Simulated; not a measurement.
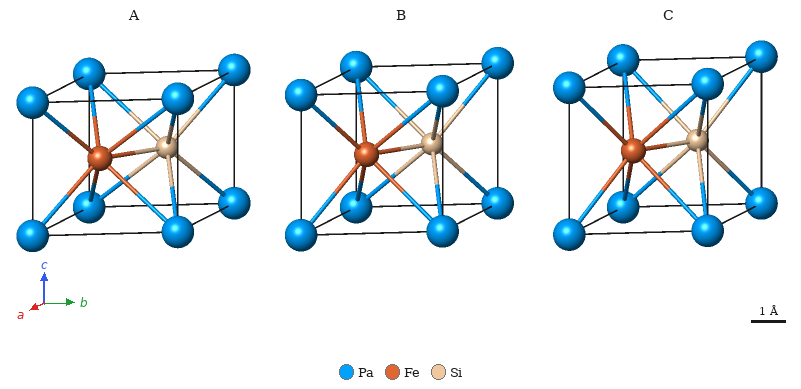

3 geometries from one relaxation of solid PaFeSi (built on the BaPtSb type) (coarse preliminary run), in shuffled order. A ball-and-stick model of the cell of the calculation, seen slightly off an axis.

All numbers below come from DFT PBEsol, scalar-relativistic, plane waves, PAW. Settings: plane-wave cutoff 420 eV; k-point mesh 6 × 6 × 4; occupations gaussian; smearing width 0.05 eV; collinear spin; cell relaxed at fixed volume; force threshold 0.04 eV/Å; at most 40 steps.

Order the frames from highest to lowest energy.

Answer. C, B, A. They are steps 0, 1, 3, at +0.190 eV per cell of the calculation, +52.2 meV per cell of the calculation relative to the last. After 2 accepted moves (3 points after the start) the energy has fallen by 0.190 eV per cell of the calculation. All forces vanish by symmetry, so only the cell relaxes. The pressure goes from −19.14 to −20.98 GPa. The SCF was repeated once at an unchanged geometry on a basis and grid sized afresh for the cell, which shifted the energy by 1.1 meV per cell of the calculation at most. No atom moves by more than 0.005 Å relative to the cell. The drawn cell changes at constant volume: a = b 4.107 → 4.310 Å (+4.9 %), c 4.423 → 4.016 Å (−9.2 %). Among the contacts that change: Fe–Si 2.371 → 2.488 Å, Pa–Si 3.242 → 3.197 Å, Fe–Pa 3.242 → 3.197 Å. The space group stays P-6m2 (No. 187). The run took 11 s on 4 threads of Arm Neoverse V1, on a shared host, peak memory 0.46 GiB.
